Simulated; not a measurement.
**Run report: S₂ (charge −1), single-point calculation**

S₂, charge −1, multiplicity 2, computed with CCSDTQ/STO-3G, UHF.

A bond length was changed on purpose from its optimised value. The run did not end well.

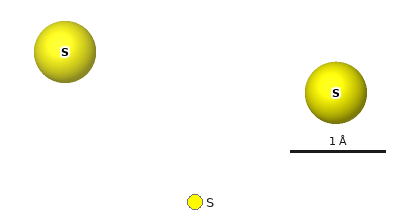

Figure 1. The input geometry (ball-and-stick view, seen at a tilt).

## The input
```yaml
crystal:
  periodic: [false, false, false]
  atoms:
    - symbol: S
      position_ang: [1.357116, -1.152833, -0.860010]
    - symbol: S
      position_ang: [-0.678550, 0.576410, 0.430000]
basis:
  gaussian: {orbitals: STO-3G}
total_charge: -1
magnetization: {spin_polarized: true, initial_magnetization: 1}
correlation: {method: ccsdtq, frozen_orbitals: {S: 5}}
accuracy: high
scf: {omitted_lower_state_checks: [cluster_reference, increment]}
```

Command:
```bash
dft run in.yaml --threads 1 --pin off --max-ram 2610MiB --events-out events.jsonl --progress --plain --runs-dir runs
```

## Log
```
Functional definition: HF
  name "HF"
  exchange = exact_x
  correlation = 0
these checks for a lower state are left out or cut short: cluster_reference, increment
277 factors; integrals over basis functions are off by at most 9.4e-9 eV
mean field evaluation 1: about -21386.0475 eV, gradient 9.8e-1 eV
mean field evaluation 2: about -21386.0532 eV, gradient 9.6e-1 eV
mean field evaluation 4: about -21386.0614 eV, gradient 2.8e-4 eV
mean field evaluation 8: about -21386.0614 eV, gradient 3.9e-5 eV
mean field evaluation 16: about -21386.6541 eV, gradient 3.7e0 eV
mean field evaluation 32: about -21389.2253 eV, gradient 7.8e-4 eV
mean field evaluation 64: about -21388.4320 eV, gradient 9.4e-2 eV
mean field evaluation 96: about -21389.0721 eV, gradient 2.0e-7 eV
mean field evaluation 128: about -21386.0475 eV, gradient 9.8e-1 eV
mean field evaluation 160: about -21388.6423 eV, gradient 1.9e0 eV
mean field evaluation 192: about -21388.7004 eV, gradient 4.4e-2 eV
mean field evaluation 224: about -21388.6959 eV, gradient 5.5e-3 eV
mean field evaluation 256: about -21388.6579 eV, gradient 5.8e-2 eV
mean field evaluation 288: about -21389.0804 eV, gradient 6.6e-1 eV
mean field evaluation 320: about -21389.2102 eV, gradient 1.7e-1 eV
mean field evaluation 352: about -21389.2104 eV, gradient 5.8e-6 eV
mean field evaluation 384: about -21386.3763 eV, gradient 1.6e-3 eV
mean field evaluation 416: about -21387.4485 eV, gradient 3.6e-6 eV
mean field -21389.22533237 eV, -786.0395328270 hartree, gradient 2.2e-8 eV, S^2 1.706180; 35 other end points of the search recorded, 0 dependent functions left out
10 core orbitals not correlated: weight in the atoms' cores, before any rotation towards them, 1.000 or more for the frozen orbitals, at most 0.000 for the correlated occupied ones
reference -21389.22533237 eV, -786.0395328270 hartree; 7, 6 occupied and 1, 2 virtual orbitals, 277 factors
second order -0.03474853 eV of doubles, -0.00000000 eV of singles
cycle   1  -0.04401197 eV  change   -1.8e-2 eV  update   2.1e-2
cycle   2  -0.08187325 eV  change   -3.8e-2 eV  update   2.0e-2
cycle   3  -0.14704821 eV  change   -6.5e-2 eV  update   1.7e-2
cycle   4  -0.18673718 eV  change   -4.0e-2 eV  update   1.3e-2
cycle   5  -0.23562438 eV  change   -4.9e-2 eV  update   1.1e-2
cycle   6  -0.25411462 eV  change   -1.8e-2 eV  update   9.1e-3
cycle   7  -0.28368368 eV  change   -3.0e-2 eV  update   8.2e-3
cycle   8  -0.30941995 eV  change   -2.6e-2 eV  update   7.2e-3
cycle   9  -0.32114858 eV  change   -1.2e-2 eV  update   6.6e-3
cycle  10  -0.33187443 eV  change   -1.1e-2 eV  update   6.4e-3
cycle  11  -0.34519680 eV  change   -1.3e-2 eV  update   6.2e-3
cycle  12  -0.34637640 eV  change   -1.2e-3 eV  update   6.0e-3
cycle  13  -0.37979100 eV  change   -3.3e-2 eV  update   5.9e-3
cycle  14  -0.39669669 eV  change   -1.7e-2 eV  update   5.6e-3
cycle  15  -0.41633202 eV  change   -2.0e-2 eV  update   5.4e-3
cycle  16  -0.42089047 eV  change   -4.6e-3 eV  update   5.3e-3
cycle  17  -0.43926306 eV  change   -1.8e-2 eV  update   5.1e-3
cycle  18  -0.46229061 eV  change   -2.3e-2 eV  update   4.6e-3
cycle  19  -0.46757068 eV  change   -5.3e-3 eV  update   4.3e-3
cycle  20  -0.49328666 eV  change   -2.6e-2 eV  update   3.5e-3
cycle  21  -0.46845417 eV  change    2.5e-2 eV  update   3.1e-3
cycle  22  -0.48243739 eV  change   -1.4e-2 eV  update   3.9e-3
cycle  23  -0.49343364 eV  change   -1.1e-2 eV  update   2.9e-3
cycle  24  -0.49844465 eV  change   -5.0e-3 eV  update   2.3e-3
cycle  25  -0.49813351 eV  change    3.1e-4 eV  update   2.2e-3
cycle  26  -0.50060031 eV  change   -2.5e-3 eV  update   2.1e-3
cycle  27  -0.50515446 eV  change   -4.6e-3 eV  update   2.0e-3
cycle  28  -0.50701609 eV  change   -1.9e-3 eV  update   1.8e-3
cycle  29  -0.50861006 eV  change   -1.6e-3 eV  update   1.8e-3
cycle  30  -0.50652844 eV  change    2.1e-3 eV  update   1.8e-3
cycle  31  -0.50789099 eV  change   -1.4e-3 eV  update   1.8e-3
cycle  32  -0.50975857 eV  change   -1.9e-3 eV  update   1.7e-3
cycle  33  -0.51168259 eV  change   -1.9e-3 eV  update   1.7e-3
cycle  34  -0.51297143 eV  change   -1.3e-3 eV  update   1.7e-3
cycle  35  -0.51276230 eV  change    2.1e-4 eV  update   1.6e-3
cycle  36  -0.51230310 eV  change    4.6e-4 eV  update   1.4e-3
cycle  37  -0.51444453 eV  change   -2.1e-3 eV  update   1.4e-3
cycle  38  -0.51467249 eV  change   -2.3e-4 eV  update   1.6e-3
cycle  39  -0.51436346 eV  change    3.1e-4 eV  update   1.7e-3
cycle  40  -0.51299412 eV  change    1.4e-3 eV  update   1.6e-3
cycle  41  -0.51351233 eV  change   -5.2e-4 eV  update   1.6e-3
cycle  42  -0.51347171 eV  change    4.1e-5 eV  update   1.6e-3
cycle  43  -0.51661148 eV  change   -3.1e-3 eV  update   1.7e-3
cycle  44  -0.51594547 eV  change    6.7e-4 eV  update   1.8e-3
cycle  45  -0.51435118 eV  change    1.6e-3 eV  update   2.0e-3
cycle  46  -0.51700313 eV  change   -2.7e-3 eV  update   1.9e-3
cycle  47  -0.51822728 eV  change   -1.2e-3 eV  update   1.2e-3
cycle  48  -0.51817731 eV  change    5.0e-5 eV  update   1.2e-3
cycle  49  -0.51822323 eV  change   -4.6e-5 eV  update   1.1e-3
cycle  50  -0.51760554 eV  change    6.2e-4 eV  update   1.1e-3
cycle  51  -0.51839786 eV  change   -7.9e-4 eV  update   1.0e-3
cycle  52  -0.51806584 eV  change    3.3e-4 eV  update   8.3e-4
cycle  53  -0.51777628 eV  change    2.9e-4 eV  update   7.8e-4
cycle  54  -0.51727335 eV  change    5.0e-4 eV  update   7.0e-4
cycle  55  -0.51746087 eV  change   -1.9e-4 eV  update   6.2e-4
cycle  56  -0.51757520 eV  change   -1.1e-4 eV  update   6.5e-4
cycle  57  -0.51834341 eV  change   -7.7e-4 eV  update   6.5e-4
cycle  58  -0.51832535 eV  change    1.8e-5 eV  update   6.6e-4
cycle  59  -0.51834270 eV  change   -1.7e-5 eV  update   6.6e-4
cycle  60  -0.51834808 eV  change   -5.4e-6 eV  update   7.6e-4
cycle  61  -0.51840350 eV  change   -5.5e-5 eV  update   8.3e-4
cycle  62  -0.51835767 eV  change    4.6e-5 eV  update   8.9e-4
cycle  63  -0.51831289 eV  change    4.5e-5 eV  update   9.0e-4
cycle  64  -0.51840640 eV  change   -9.4e-5 eV  update   9.1e-4
cycle  65  -0.51842802 eV  change   -2.2e-5 eV  update   8.7e-4
cycle  66  -0.51850045 eV  change   -7.2e-5 eV  update   8.6e-4
cycle  67  -0.51879599 eV  change   -3.0e-4 eV  update   8.4e-4
cycle  68  -0.51931964 eV  change   -5.2e-4 eV  update   8.3e-4
cycle  69  -0.51933448 eV  change   -1.5e-5 eV  update   7.8e-4
cycle  70  -0.51930988 eV  change    2.5e-5 eV  update   7.9e-4
cycle  71  -0.51933920 eV  change   -2.9e-5 eV  update   7.8e-4
cycle  72  -0.51922620 eV  change    1.1e-4 eV  update   7.7e-4
cycle  73  -0.51924840 eV  change   -2.2e-5 eV  update   7.9e-4
cycle  74  -0.51934167 eV  change   -9.3e-5 eV  update   8.0e-4
cycle  75  -0.51957252 eV  change   -2.3e-4 eV  update   7.8e-4
cycle  76  -0.51953932 eV  change    3.3e-5 eV  update   7.7e-4
cycle  77  -0.51956205 eV  change   -2.3e-5 eV  update   7.5e-4
cycle  78  -0.51954127 eV  change    2.1e-5 eV  update   7.4e-4
cycle  79  -0.51955358 eV  change   -1.2e-5 eV  update   7.4e-4
cycle  80  -0.51979676 eV  change   -2.4e-4 eV  update   7.5e-4
cycle  81  -0.52002600 eV  change   -2.3e-4 eV  update   7.5e-4
cycle  82  -0.52007537 eV  change   -4.9e-5 eV  update   7.1e-4
cycle  83  -0.52016478 eV  change   -8.9e-5 eV  update   7.1e-4
cycle  84  -0.52036095 eV  change   -2.0e-4 eV  update   6.9e-4
cycle  85  -0.52054500 eV  change   -1.8e-4 eV  update   6.7e-4
cycle  86  -0.52050526 eV  change    4.0e-5 eV  update   6.7e-4
cycle  87  -0.52063495 eV  change   -1.3e-4 eV  update   6.6e-4
cycle  88  -0.52057650 eV  change    5.8e-5 eV  update   6.4e-4
cycle  89  -0.52055567 eV  change    2.1e-5 eV  update   6.7e-4
cycle  90  -0.52060623 eV  change   -5.1e-5 eV  update   6.7e-4
cycle  91  -0.52074443 eV  change   -1.4e-4 eV  update   6.7e-4
cycle  92  -0.52086965 eV  change   -1.3e-4 eV  update   6.8e-4
cycle  93  -0.52088129 eV  change   -1.2e-5 eV  update   6.7e-4
cycle  94  -0.52074179 eV  change    1.4e-4 eV  update   6.7e-4
cycle  95  -0.52058572 eV  change    1.6e-4 eV  update   6.7e-4
cycle  96  -0.52056012 eV  change    2.6e-5 eV  update   6.7e-4
cycle  97  -0.52068104 eV  change   -1.2e-4 eV  update   6.7e-4
cycle  98  -0.52062480 eV  change    5.6e-5 eV  update   6.6e-4
cycle  99  -0.52073763 eV  change   -1.1e-4 eV  update   6.7e-4
cycle 100  -0.52075582 eV  change   -1.8e-5 eV  update   6.5e-4
cycle 101  -0.52073228 eV  change    2.4e-5 eV  update   6.4e-4
cycle 102  -0.52062232 eV  change    1.1e-4 eV  update   6.7e-4
cycle 103  -0.52062267 eV  change   -3.5e-7 eV  update   6.7e-4
cycle 104  -0.52040689 eV  change    2.2e-4 eV  update   6.7e-4
cycle 105  -0.52052937 eV  change   -1.2e-4 eV  update   6.7e-4
cycle 106  -0.52043975 eV  change    9.0e-5 eV  update   6.7e-4
cycle 107  -0.52054184 eV  change   -1.0e-4 eV  update   6.7e-4
cycle 108  -0.52041371 eV  change    1.3e-4 eV  update   6.6e-4
cycle 109  -0.52050053 eV  change   -8.7e-5 eV  update   6.9e-4
cycle 110  -0.52061015 eV  change   -1.1e-4 eV  update   6.7e-4
cycle 111  -0.52061451 eV  change   -4.4e-6 eV  update   6.5e-4
cycle 112  -0.52050135 eV  change    1.1e-4 eV  update   6.6e-4
cycle 113  -0.52045287 eV  change    4.8e-5 eV  update   6.7e-4
cycle 114  -0.52036703 eV  change    8.6e-5 eV  update   6.7e-4
cycle 115  -0.52039044 eV  change   -2.3e-5 eV  update   6.7e-4
cycle 116  -0.52045271 eV  change   -6.2e-5 eV  update   6.7e-4
cycle 117  -0.52040553 eV  change    4.7e-5 eV  update   6.9e-4
cycle 118  -0.52041303 eV  change   -7.5e-6 eV  update   7.0e-4
cycle 119  -0.52043193 eV  change   -1.9e-5 eV  update   7.0e-4
cycle 120  -0.52037941 eV  change    5.3e-5 eV  update   7.0e-4
cycle 121  -0.52038458 eV  change   -5.2e-6 eV  update   7.2e-4
cycle 122  -0.52063062 eV  change   -2.5e-4 eV  update   7.2e-4
cycle 123  -0.52067473 eV  change   -4.4e-5 eV  update   7.1e-4
cycle 124  -0.52046810 eV  change    2.1e-4 eV  update   7.6e-4
cycle 125  -0.52052015 eV  change   -5.2e-5 eV  update   7.0e-4
cycle 126  -0.52087343 eV  change   -3.5e-4 eV  update   7.5e-4
cycle 127  -0.52034909 eV  change    5.2e-4 eV  update   6.6e-4
cycle 128  -0.52139936 eV  change   -1.1e-3 eV  update   7.6e-4
cycle 129  -0.52140353 eV  change   -4.2e-6 eV  update   7.8e-4
cycle 130  -0.52138916 eV  change    1.4e-5 eV  update   7.6e-4
cycle 131  -0.52139437 eV  change   -5.2e-6 eV  update   7.6e-4
cycle 132  -0.52073616 eV  change    6.6e-4 eV  update   7.8e-4
cycle 133  -0.52127656 eV  change   -5.4e-4 eV  update   7.2e-4
cycle 134  -0.52117810 eV  change    9.8e-5 eV  update   6.8e-4
cycle 135  -0.52126914 eV  change   -9.1e-5 eV  update   7.6e-4
cycle 136  -0.52105991 eV  change    2.1e-4 eV  update   6.8e-4
cycle 137  -0.52114478 eV  change   -8.5e-5 eV  update   7.6e-4
cycle 138  -0.52058505 eV  change    5.6e-4 eV  update   7.1e-4
cycle 139  -0.52120665 eV  change   -6.2e-4 eV  update   7.4e-4
cycle 140  -0.52128703 eV  change   -8.0e-5 eV  update   8.0e-4
cycle 141  -0.52097778 eV  change    3.1e-4 eV  update   7.9e-4
cycle 142  -0.52109509 eV  change   -1.2e-4 eV  update   6.7e-4
cycle 143  -0.52113935 eV  change   -4.4e-5 eV  update   6.5e-4
cycle 144  -0.52107531 eV  change    6.4e-5 eV  update   6.5e-4
cycle 145  -0.52132803 eV  change   -2.5e-4 eV  update   6.5e-4
cycle 146  -0.52119631 eV  change    1.3e-4 eV  update   6.3e-4
cycle 147  -0.52121229 eV  change   -1.6e-5 eV  update   8.6e-4
cycle 148  -0.52122901 eV  change   -1.7e-5 eV  update   7.1e-4
cycle 149  -0.52104792 eV  change    1.8e-4 eV  update   7.8e-4
cycle 150  -0.52057929 eV  change    4.7e-4 eV  update   7.2e-4
cycle 151  -0.52147091 eV  change   -8.9e-4 eV  update   7.4e-4
cycle 152  -0.52148685 eV  change   -1.6e-5 eV  update   7.3e-4
cycle 153  -0.52135975 eV  change    1.3e-4 eV  update   7.3e-4
cycle 154  -0.52146770 eV  change   -1.1e-4 eV  update   7.7e-4
cycle 155  -0.52029084 eV  change    1.2e-3 eV  update   7.2e-4
cycle 156  -0.52155281 eV  change   -1.3e-3 eV  update   8.7e-4
cycle 157  -0.52143457 eV  change    1.2e-4 eV  update   9.1e-4
cycle 158  -0.52152092 eV  change   -8.6e-5 eV  update   8.7e-4
cycle 159  -0.52164943 eV  change   -1.3e-4 eV  update   8.6e-4
cycle 160  -0.52170642 eV  change   -5.7e-5 eV  update   8.2e-4
cycle 161  -0.52149033 eV  change    2.2e-4 eV  update   8.6e-4
cycle 162  -0.52149875 eV  change   -8.4e-6 eV  update   8.6e-4
cycle 163  -0.52129255 eV  change    2.1e-4 eV  update   8.8e-4
cycle 164  -0.52129495 eV  change   -2.4e-6 eV  update   8.1e-4
cycle 165  -0.52119494 eV  change    1.0e-4 eV  update   8.2e-4
cycle 166  -0.52062911 eV  change    5.7e-4 eV  update   8.1e-4
cycle 167  -0.52137808 eV  change   -7.5e-4 eV  update   8.6e-4
cycle 168  -0.52138950 eV  change   -1.1e-5 eV  update   8.4e-4
cycle 169  -0.52132988 eV  change    6.0e-5 eV  update   8.3e-4
cycle 170  -0.52119264 eV  change    1.4e-4 eV  update   8.4e-4
cycle 171  -0.52139690 eV  change   -2.0e-4 eV  update   8.5e-4
cycle 172  -0.52147884 eV  change   -8.2e-5 eV  update   8.3e-4
cycle 173  -0.52144680 eV  change    3.2e-5 eV  update   8.1e-4
cycle 174  -0.52141604 eV  change    3.1e-5 eV  update   8.1e-4
cycle 175  -0.52137257 eV  change    4.3e-5 eV  update   8.1e-4
cycle 176  -0.52129877 eV  change    7.4e-5 eV  update   8.5e-4
cycle 177  -0.52076950 eV  change    5.3e-4 eV  update   7.9e-4
cycle 178  -0.52140960 eV  change   -6.4e-4 eV  update   8.3e-4
cycle 179  -0.52155078 eV  change   -1.4e-4 eV  update   9.0e-4
cycle 180  -0.52155584 eV  change   -5.1e-6 eV  update   8.7e-4
cycle 181  -0.52128316 eV  change    2.7e-4 eV  update   9.1e-4
cycle 182  -0.52137569 eV  change   -9.3e-5 eV  update   1.0e-3
cycle 183  -0.52138279 eV  change   -7.1e-6 eV  update   8.4e-4
cycle 184  -0.52136463 eV  change    1.8e-5 eV  update   8.0e-4
cycle 185  -0.52133675 eV  change    2.8e-5 eV  update   8.1e-4
cycle 186  -0.52147501 eV  change   -1.4e-4 eV  update   8.4e-4
cycle 187  -0.52162621 eV  change   -1.5e-4 eV  update   6.7e-4
cycle 188  -0.52123462 eV  change    3.9e-4 eV  update   7.5e-4
cycle 189  -0.52112385 eV  change    1.1e-4 eV  update   7.8e-4
cycle 190  -0.52126044 eV  change   -1.4e-4 eV  update   7.2e-4
cycle 191  -0.52108320 eV  change    1.8e-4 eV  update   8.1e-4
cycle 192  -0.52107216 eV  change    1.1e-5 eV  update   8.0e-4
cycle 193  -0.52126792 eV  change   -2.0e-4 eV  update   7.5e-4
cycle 194  -0.52087698 eV  change    3.9e-4 eV  update   7.1e-4
cycle 195  -0.52131818 eV  change   -4.4e-4 eV  update   7.2e-4
cycle 196  -0.52159704 eV  change   -2.8e-4 eV  update   7.3e-4
cycle 197  -0.52171023 eV  change   -1.1e-4 eV  update   8.6e-4
cycle 198  -0.52083417 eV  change    8.8e-4 eV  update   9.4e-4
cycle 199  -0.52104965 eV  change   -2.2e-4 eV  update   7.6e-4
cycle 200  -0.52097983 eV  change    7.0e-5 eV  update   7.7e-4
cycle 201  -0.52130695 eV  change   -3.3e-4 eV  update   7.0e-4
cycle 202  -0.52162098 eV  change   -3.1e-4 eV  update   1.1e-3
cycle 203  -0.52162762 eV  change   -6.6e-6 eV  update   8.0e-4
cycle 204  -0.52169407 eV  change   -6.6e-5 eV  update   8.1e-4
cycle 205  -0.52168233 eV  change    1.2e-5 eV  update   9.1e-4
cycle 206  -0.52163606 eV  change    4.6e-5 eV  update   8.8e-4
cycle 207  -0.52141782 eV  change    2.2e-4 eV  update   8.3e-4
cycle 208  -0.52166261 eV  change   -2.4e-4 eV  update   7.6e-4
cycle 209  -0.52150022 eV  change    1.6e-4 eV  update   8.0e-4
cycle 210  -0.52196966 eV  change   -4.7e-4 eV  update   7.0e-4
cycle 211  -0.52076825 eV  change    1.2e-3 eV  update   8.0e-4
cycle 212  -0.52060578 eV  change    1.6e-4 eV  update   8.3e-4
cycle 213  -0.52116578 eV  change   -5.6e-4 eV  update   8.0e-4
cycle 214  -0.52130778 eV  change   -1.4e-4 eV  update   9.6e-4
cycle 215  -0.52125565 eV  change    5.2e-5 eV  update   9.5e-4
cycle 216  -0.52130580 eV  change   -5.0e-5 eV  update   1.1e-3
cycle 217  -0.52118297 eV  change    1.2e-4 eV  update   1.0e-3
cycle 218  -0.52128564 eV  change   -1.0e-4 eV  update   8.8e-4
cycle 219  -0.52131685 eV  change   -3.1e-5 eV  update   9.7e-4
cycle 220  -0.52038567 eV  change    9.3e-4 eV  update   1.0e-3
cycle 221  -0.52110708 eV  change   -7.2e-4 eV  update   9.2e-4
cycle 222  -0.52099908 eV  change    1.1e-4 eV  update   8.8e-4
cycle 223  -0.52120099 eV  change   -2.0e-4 eV  update   1.1e-3
cycle 224  -0.52101907 eV  change    1.8e-4 eV  update   1.4e-3
cycle 225  -0.52096976 eV  change    4.9e-5 eV  update   1.6e-3
cycle 226  -0.52088095 eV  change    8.9e-5 eV  update   1.7e-3
cycle 227  -0.52092276 eV  change   -4.2e-5 eV  update   1.6e-3
cycle 228  -0.52091157 eV  change    1.1e-5 eV  update   1.6e-3
cycle 229  -0.52049994 eV  change    4.1e-4 eV  update   1.4e-3
cycle 230  -0.52175671 eV  change   -1.3e-3 eV  update   9.3e-4
cycle 231  -0.52056055 eV  change    1.2e-3 eV  update   1.1e-3
cycle 232  -0.52066700 eV  change   -1.1e-4 eV  update   2.1e-3
cycle 233  -0.52098207 eV  change   -3.2e-4 eV  update   2.0e-3
cycle 234  -0.52076280 eV  change    2.2e-4 eV  update   1.0e-3
cycle 235  -0.52092895 eV  change   -1.7e-4 eV  update   9.5e-4
cycle 236  -0.52106339 eV  change   -1.3e-4 eV  update   1.3e-3
cycle 237  -0.52096249 eV  change    1.0e-4 eV  update   8.5e-4
cycle 238  -0.52097594 eV  change   -1.3e-5 eV  update   9.3e-4
cycle 239  -0.52122649 eV  change   -2.5e-4 eV  update   7.7e-4
cycle 240  -0.52036503 eV  change    8.6e-4 eV  update   1.2e-3
cycle 241  -0.52061441 eV  change   -2.5e-4 eV  update   9.3e-4
cycle 242  -0.52065193 eV  change   -3.8e-5 eV  update   1.1e-3
cycle 243  -0.52094603 eV  change   -2.9e-4 eV  update   1.1e-3
cycle 244  -0.52056206 eV  change    3.8e-4 eV  update   1.7e-3
cycle 245  -0.52087489 eV  change   -3.1e-4 eV  update   2.2e-3
cycle 246  -0.52064848 eV  change    2.3e-4 eV  update   1.3e-3
cycle 247  -0.52070891 eV  change   -6.0e-5 eV  update   1.5e-3
cycle 248  -0.52118899 eV  change   -4.8e-4 eV  update   1.1e-3
cycle 249  -0.52068372 eV  change    5.1e-4 eV  update   8.7e-4
cycle 250  -0.52082900 eV  change   -1.5e-4 eV  update   1.2e-3
cycle 251  -0.52082211 eV  change    6.9e-6 eV  update   1.3e-3
cycle 252  -0.52114312 eV  change   -3.2e-4 eV  update   1.3e-3
cycle 253  -0.52084825 eV  change    2.9e-4 eV  update   8.9e-4
cycle 254  -0.52126138 eV  change   -4.1e-4 eV  update   9.7e-4
cycle 255  -0.52133882 eV  change   -7.7e-5 eV  update   7.4e-4
cycle 256  -0.52112253 eV  change    2.2e-4 eV  update   7.7e-4
cycle 257  -0.52137744 eV  change   -2.5e-4 eV  update   7.5e-4
cycle 258  -0.52117741 eV  change    2.0e-4 eV  update   7.4e-4
cycle 259  -0.52126545 eV  change   -8.8e-5 eV  update   7.4e-4
cycle 260  -0.52132987 eV  change   -6.4e-5 eV  update   7.5e-4
cycle 261  -0.52121854 eV  change    1.1e-4 eV  update   7.2e-4
cycle 262  -0.52146049 eV  change   -2.4e-4 eV  update   7.2e-4
cycle 263  -0.52145912 eV  change    1.4e-6 eV  update   7.5e-4
cycle 264  -0.52136842 eV  change    9.1e-5 eV  update   7.5e-4
cycle 265  -0.52008906 eV  change    1.3e-3 eV  update   1.3e-3
cycle 266  -0.51918656 eV  change    9.0e-4 eV  update   2.6e-3
cycle 267  -0.52055152 eV  change   -1.4e-3 eV  update   4.2e-3
cycle 268  -0.52075379 eV  change   -2.0e-4 eV  update   1.9e-3
cycle 269  -0.52091669 eV  change   -1.6e-4 eV  update   1.6e-3
cycle 270  -0.52087460 eV  change    4.2e-5 eV  update   1.3e-3
cycle 271  -0.52134727 eV  change   -4.7e-4 eV  update   1.1e-3
cycle 272  -0.52097554 eV  change    3.7e-4 eV  update   8.3e-4
cycle 273  -0.52082106 eV  change    1.5e-4 eV  update   8.1e-4
cycle 274  -0.52056089 eV  change    2.6e-4 eV  update   1.1e-3
cycle 275  -0.52072563 eV  change   -1.6e-4 eV  update   1.5e-3
cycle 276  -0.52124296 eV  change   -5.2e-4 eV  update   1.3e-3
cycle 277  -0.52106366 eV  change    1.8e-4 eV  update   1.1e-3
cycle 278  -0.52128480 eV  change   -2.2e-4 eV  update   8.8e-4
cycle 279  -0.51915457 eV  change    2.1e-3 eV  update   8.3e-4
cycle 280  -0.52046527 eV  change   -1.3e-3 eV  update   3.9e-3
cycle 281  -0.51984416 eV  change    6.2e-4 eV  update   2.2e-3
cycle 282  -0.51978839 eV  change    5.6e-5 eV  update   3.0e-3
cycle 283  -0.52006133 eV  change   -2.7e-4 eV  update   3.1e-3
cycle 284  -0.52014284 eV  change   -8.2e-5 eV  update   1.8e-3
cycle 285  -0.52054133 eV  change   -4.0e-4 eV  update   1.9e-3
cycle 286  -0.52012087 eV  change    4.2e-4 eV  update   1.3e-3
cycle 287  -0.52033120 eV  change   -2.1e-4 eV  update   2.1e-3
cycle 288  -0.52040867 eV  change   -7.7e-5 eV  update   1.8e-3
cycle 289  -0.52081466 eV  change   -4.1e-4 eV  update   1.7e-3
cycle 290  -0.52049400 eV  change    3.2e-4 eV  update   1.3e-3
cycle 291  -0.52048195 eV  change    1.2e-5 eV  update   1.3e-3
cycle 292  -0.52081980 eV  change   -3.4e-4 eV  update   9.6e-4
cycle 293  -0.52093351 eV  change   -1.1e-4 eV  update   1.1e-3
cycle 294  -0.52101663 eV  change   -8.3e-5 eV  update   1.1e-3
cycle 295  -0.52105444 eV  change   -3.8e-5 eV  update   9.7e-4
cycle 296  -0.52055955 eV  change    4.9e-4 eV  update   8.8e-4
cycle 297  -0.52111174 eV  change   -5.5e-4 eV  update   1.3e-3
cycle 298  -0.52029133 eV  change    8.2e-4 eV  update   9.1e-4
cycle 299  -0.52015594 eV  change    1.4e-4 eV  update   1.8e-3
Error: not converged in 300 cycles: update norm 2.062e-3, energy change 2.147e-4 eV, smallest ratio of the change in the update to the step in singles and doubles: 4.3e-4
```

## What the run reported

| quantity | value |
| --- | --- |
| outcome | not converged |
| hardware | 1 thread of Arm Neoverse V1, 24 GiB of memory available, shared host |
| wall time | 7.2 s |
| peak memory | 0.089 GiB |

## Diagnosis

The run did not converge: “not converged in 300 cycles: update norm 2.062e-3, energy change 2.147e-4 eV, smallest ratio of the change in the update to the step in singles and doubles: 4.3e-4” Its last values are not results.
